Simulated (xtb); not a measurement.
# Geometry relaxation of C$_{4}$H$_{10}$Ge (part 1 of 4)

C$_{4}$H$_{10}$Ge, SMILES C=C(C)[CH2][GeH3], computed with GFN1-xTB (xtb 6.7.1 later snapshot).

The geometry comes from this level: GFN2-xTB.

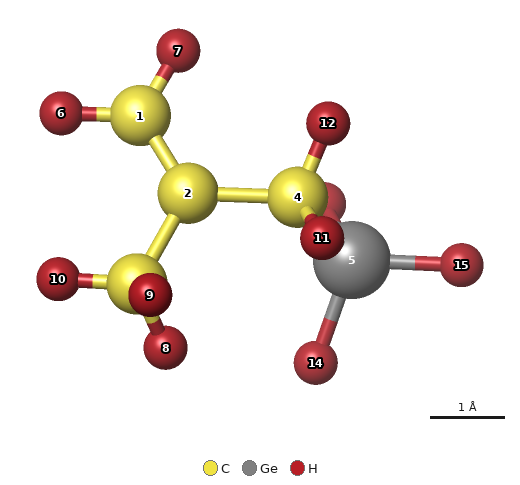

*The input geometry (ball-and-stick view, seen at a tilt; atoms are numbered from 1 in the order of the input). Sticks mark near contacts.*

Input (coord):
```
$coord
     -0.620151422318      1.409168771133      3.279978737252  c
     -1.025138628087      0.146888411667      1.157759607513  c
     -3.263802681625      0.633039354488     -0.501854566917  c
      0.760747045991     -1.832089477825      0.222099511427  c
      3.228880542842     -0.407179288073     -2.204516702466  ge
     -1.895414200261      2.853599831752      3.933861770895  h
      0.997718702019      1.030618833848      4.457372599200  h
     -2.637358471311      1.016426990652     -2.428184686577  h
     -4.481957936081     -1.028105498103     -0.557998330079  h
     -4.360996566844      2.230802792859      0.175253200798  h
     -0.275805527889     -3.358666933081     -0.699992351084  h
      1.822565258157     -2.645654368999      1.791384777100  h
      4.780818122691      1.616433932482     -0.995016393660  h
      1.980017238860      0.741339558691     -4.467199175048  h
      4.989859626597     -2.406585116972     -3.162910203831  h
$end
```

File .CHRG:
```
0
```

File .UHF:
```
0
```

Run on 1 thread of Arm Neoverse V2, 24 GiB of memory available, shared host.

Run as:
```bash
xtb coord --opt vtight --gfn 1 -P 1 | tee run.log
```

Log:
```
* xtb version 6.7.1
   ID    Z sym.   atoms
    1    6 c      1-4
    2   32 ge     5
    3    1 h      6-15

           -------------------------------------------------
          |                Calculation Setup                |
           -------------------------------------------------

          program call               : xtb coord --opt vtight --gfn 1 -P 1
          coordinate file            : coord
          omp threads                :                     1

           -------------------------------------------------
          |                 G F N 1 - x T B                 |
           -------------------------------------------------

      * Hamiltonian:
        H0-scaling (s, p, d)           1.850000    2.250000    2.000000
        zeta-weighting                 0.000000
      * Dispersion:
        s8                             2.400000
        a1                             0.630000
        a2                             5.000000
        s9                             0.000000
      * Repulsion:
        kExp                           1.500000
        rExp                           1.000000
      * Coulomb:
        alpha                          2.000000
        third order                    atomic
        anisotropic                    false
      * Halogen bond correction:
        rad-scale                      1.300000
        damping                        0.440000

          ...................................................
          :                      SETUP                      :
          :.................................................:
          :  # basis functions                  46          :
          :  # atomic orbitals                  45          :
          :  # shells                           31          :
          :  # electrons                        30          :
          :  # halogen bonds                     0          :
          :  max. iterations                   250          :
          :  Hamiltonian                  GFN1-xTB          :
          :  restarted?                      false          :
          :  GBSA solvation                  false          :
          :  PC potential                    false          :
          :  electronic temp.          300.0000000     K    :
          :  accuracy                    1.0000000          :
          :  -> integral cutoff          0.2500000E+02      :
          :  -> integral neglect         0.1000000E-07      :
          :  -> SCF convergence          0.1000000E-05 Eh   :
          :  -> wf. convergence          0.2000000E-04 e    :
          :  Broyden damping             0.4000000          :
          :  net charge                          0          :
          :  unpaired electrons                  0          :
          ...................................................

 iter      E             dE          RMSdq      gap      omega  full diag
   1    -15.5674747 -0.155675E+02  0.765E+00    5.14       0.0  T
   2    -15.6688784 -0.101404E+00  0.448E+00    3.67       1.0  T
   3    -15.6130649  0.558135E-01  0.230E+00    4.86       1.0  T
   4    -15.7076845 -0.946196E-01  0.394E-01    4.81       1.0  T
   5    -15.7082996 -0.615076E-03  0.137E-01    4.80       1.0  T
   6    -15.7085057 -0.206131E-03  0.404E-02    4.78       1.0  T
   7    -15.7085052  0.550382E-06  0.223E-02    4.79       1.2  T
   8    -15.7085167 -0.115620E-04  0.349E-03    4.78       7.4  T
   9    -15.7085169 -0.223088E-06  0.246E-03    4.79      10.5  T
  10    -15.7085171 -0.151595E-06  0.193E-04    4.78     133.7  T
  11    -15.7085171 -0.655104E-09  0.539E-05    4.78     479.4  T

   *** convergence criteria satisfied after 11 iterations ***

         #    Occupation            Energy/Eh            Energy/eV
      -------------------------------------------------------------
         1        2.0000           -0.6702099             -18.2373
       ...           ...                  ...                  ...
         9        2.0000           -0.5088222             -13.8458
        10        2.0000           -0.5013693             -13.6430
        11        2.0000           -0.4883226             -13.2879
        12        2.0000           -0.4790845             -13.0366
        13        2.0000           -0.4778864             -13.0040
        14        2.0000           -0.4709991             -12.8165
        15        2.0000           -0.4229734             -11.5097 (HOMO)
        16                         -0.2471498              -6.7253 (LUMO)
        17                         -0.2319030              -6.3104
        18                         -0.2292227              -6.2375
        19                         -0.1898365              -5.1657
        20                         -0.1784322              -4.8554
       ...                                ...                  ...
        45                          0.6089290              16.5698
      -------------------------------------------------------------
                  HL-Gap            0.1758235 Eh            4.7844 eV
             Fermi-level           -0.3350616 Eh           -9.1175 eV

 SCC (total)                   0 d,  0 h,  0 min,  0.010 sec
 SCC setup                      ...        0 min,  0.000 sec (  0.967%)
 Dispersion                     ...        0 min,  0.000 sec (  0.384%)
 classical contributions        ...        0 min,  0.000 sec (  0.095%)
 integral evaluation            ...        0 min,  0.002 sec ( 21.277%)
 iterations                     ...        0 min,  0.003 sec ( 34.068%)
 molecular gradient             ...        0 min,  0.004 sec ( 41.677%)
 printout                       ...        0 min,  0.000 sec (  1.443%)

         :::::::::::::::::::::::::::::::::::::::::::::::::::::
         ::                     SUMMARY                     ::
         :::::::::::::::::::::::::::::::::::::::::::::::::::::
         :: total energy             -15.484411802776 Eh    ::
         :: gradient norm              0.012643866048 Eh/a0 ::
         :: HOMO-LUMO gap              4.784402101943 eV    ::
         ::.................................................::
         :: SCC energy               -15.708517093192 Eh    ::
         :: -> electrostatic           0.018957041693 Eh    ::
         :: repulsion energy           0.229712211260 Eh    ::
         :: dispersion energy         -0.005606920844 Eh    ::
         :: halogen bond corr.         0.000000000000 Eh    ::
         :: add. restraining           0.000000000000 Eh    ::
         :: total charge              -0.000000000000 e     ::
         :::::::::::::::::::::::::::::::::::::::::::::::::::::

      -----------------------------------------------------------
     |                   =====================                   |
     |                        A N C O P T                        |
     |                   =====================                   |
     |               Approximate Normal Coordinate               |
     |                Rational Function Optimizer                |
      -----------------------------------------------------------

          ...................................................
          :                      SETUP                      :
          :.................................................:
          :   optimization level         verytight          :
          :   max. optcycles                   300          :
          :   ANC micro-cycles                  20          :
          :   degrees of freedom                39          :
          :.................................................:
          :   RF solver                   davidson          :
          :   write xtbopt.log                true          :
          :   linear?                        false          :
          :   energy convergence         0.1000000E-06 Eh   :
          :   grad. convergence          0.2000000E-03 Eh/α :
          :   maximum RF displ.          1.0000000          :
          :   Hlow (freq-cutoff)         0.1000000E-01      :
          :   Hmax (freq-cutoff)         5.0000000          :
          :   S6 in model hess.         20.0000000          :
          ...................................................

generating ANC from exact Hessian ...
Using Lindh-Hessian (1995)
 Shifting diagonal of input Hessian by    9.2503490967526126E-003
 Lowest  eigenvalues of input Hessian
    0.000000    0.000000    0.000000    0.000000    0.000000    0.000000
    0.010000    0.011070    0.011684    0.017798    0.017991    0.018354
    0.020729    0.023697    0.024557    0.027905    0.028779    0.031010
 Highest eigenvalues
    1.078271    1.111461    1.159314    1.211555    1.528835    1.930872

........................................................................
.............................. CYCLE    1 ..............................
........................................................................

 iter      E             dE          RMSdq      gap      omega  full diag
   1    -15.7085171 -0.157085E+02  0.208E-05    4.78       0.0  T
   2    -15.7085171 -0.634870E-11  0.110E-05    4.78    2355.3  T
   3    -15.7085171 -0.522071E-11  0.446E-06    4.78    5782.9  T
     SCC iter.                  ...        0 min,  0.001 sec
     gradient                   ...        0 min,  0.004 sec
 * total energy  :   -15.4844118 Eh     change       -0.5987566E-10 Eh
   gradient norm :     0.0126436 Eh/α   predicted     0.0000000E+00 (-100.00%)
   displ. norm   :     0.0716621 α      lambda       -0.5106713E-03
   maximum displ.:     0.0380378 α      in ANC's #13, #15, #17, ...

........................................................................
.............................. CYCLE    2 ..............................
........................................................................

 iter      E             dE          RMSdq      gap      omega  full diag
   1    -15.7043711 -0.157044E+02  0.207E-02    4.77       0.0  T
   2    -15.7043714 -0.369729E-06  0.108E-02    4.77       2.4  T
   3    -15.7043714  0.183741E-07  0.265E-03    4.77       9.7  T
   4    -15.7043714 -0.164899E-07  0.101E-03    4.77      25.6  T
   5    -15.7043715 -0.392822E-07  0.218E-04    4.77     118.6  T
   6    -15.7043715 -0.117693E-09  0.707E-05    4.77     365.2  T
   7    -15.7043715 -0.158806E-10  0.128E-05    4.77    2023.6  T
     SCC iter.                  ...        0 min,  0.002 sec
     gradient                   ...        0 min,  0.004 sec
 * total energy  :   -15.4846872 Eh     change       -0.2753568E-03 Eh
   gradient norm :     0.0043052 Eh/α   predicted    -0.2566459E-03 (  -6.80%)
   displ. norm   :     0.0408645 α      lambda       -0.8160518E-04
   maximum displ.:     0.0167510 α      in ANC's #3, #2, #10, ...

........................................................................
.............................. CYCLE    3 ..............................
........................................................................

 iter      E             dE          RMSdq      gap      omega  full diag
   1    -15.7031493 -0.157031E+02  0.894E-03    4.77       0.0  T
   2    -15.7031496 -0.306246E-06  0.489E-03    4.77       5.3  T
   3    -15.7031496 -0.357719E-07  0.223E-03    4.77      11.6  T
   4    -15.7031497 -0.836182E-07  0.897E-04    4.77      28.8  T
   5    -15.7031497 -0.106507E-07  0.210E-04    4.77     122.7  T
   6    -15.7031497 -0.179385E-09  0.560E-05    4.77     460.8  T
   7    -15.7031497 -0.436451E-11  0.150E-05    4.77    1719.3  T
     SCC iter.                  ...        0 min,  0.002 sec
     gradient                   ...        0 min,  0.004 sec
 * total energy  :   -15.4847269 Eh     change       -0.3971612E-04 Eh
   gradient norm :     0.0013999 Eh/α   predicted    -0.4087000E-04 (   2.91%)
   displ. norm   :     0.0277815 α      lambda       -0.7315374E-05
   maximum displ.:     0.0201524 α      in ANC's #2, #3, #13, ...

........................................................................
.............................. CYCLE    4 ..............................
........................................................................

 iter      E             dE          RMSdq      gap      omega  full diag
   1    -15.7034925 -0.157035E+02  0.190E-03    4.78       0.0  T
   2    -15.7034925 -0.299636E-07  0.826E-04    4.78      31.3  T
   3    -15.7034925 -0.172743E-08  0.497E-04    4.78      52.0  T
   4    -15.7034925 -0.551808E-08  0.158E-04    4.78     163.2  T
   5    -15.7034925 -0.331948E-10  0.381E-05    4.78     677.4  T
     SCC iter.                  ...        0 min,  0.001 sec
     gradient                   ...        0 min,  0.004 sec
 * total energy  :   -15.4847336 Eh     change       -0.6770613E-05 Eh
   gradient norm :     0.0005089 Eh/α   predicted    -0.3657436E-05 ( -45.98%)
   displ. norm   :     0.0375508 α      lambda       -0.4693642E-05
   maximum displ.:     0.0287257 α      in ANC's #2, #3, #1, ...

........................................................................
.............................. CYCLE    5 ..............................
........................................................................

 iter      E             dE          RMSdq      gap      omega  full diag
   1    -15.7037333 -0.157037E+02  0.221E-03    4.78       0.0  T
   2    -15.7037334 -0.315189E-07  0.914E-04    4.78      28.3  T
   3    -15.7037334 -0.796401E-09  0.335E-04    4.78      77.1  T
   4    -15.7037334 -0.376673E-08  0.153E-04    4.78     168.9  T
   5    -15.7037334 -0.223713E-09  0.498E-05    4.78     519.0  T
     SCC iter.                  ...        0 min,  0.001 sec
     gradient                   ...        0 min,  0.004 sec
 * total energy  :   -15.4847385 Eh     change       -0.4871426E-05 Eh
   gradient norm :     0.0008619 Eh/α   predicted    -0.2348787E-05 ( -51.78%)
   displ. norm   :     0.0428800 α      lambda       -0.4341642E-05
   maximum displ.:     0.0324616 α      in ANC's #2, #1, #3, ...

........................................................................
.............................. CYCLE    6 ..............................
........................................................................

 iter      E             dE          RMSdq      gap      omega  full diag
   1    -15.7037227 -0.157037E+02  0.117E-03    4.78       0.0  T
   2    -15.7037227 -0.421786E-08  0.483E-04    4.78      53.4  T
   3    -15.7037227 -0.322105E-09  0.157E-04    4.78     164.1  T
   4    -15.7037227 -0.819256E-11  0.461E-05    4.78     560.6  T
     SCC iter.                  ...        0 min,  0.001 sec
     gradient                   ...        0 min,  0.004 sec
 * total energy  :   -15.4847439 Eh     change       -0.5417276E-05 Eh
   gradient norm :     0.0005517 Eh/α   predicted    -0.2173278E-05 ( -59.88%)
   displ. norm   :     0.0527088 α      lambda       -0.4749992E-05
   maximum displ.:     0.0394679 α      in ANC's #2, #1, #3, ...

........................................................................
.............................. CYCLE    7 ..............................
........................................................................
```

Cost: the xtb run behind this (15 atoms in its input) needed 0.17 s of wall time on one thread of Arm Neoverse V2. The machine was shared, so the time is rough.
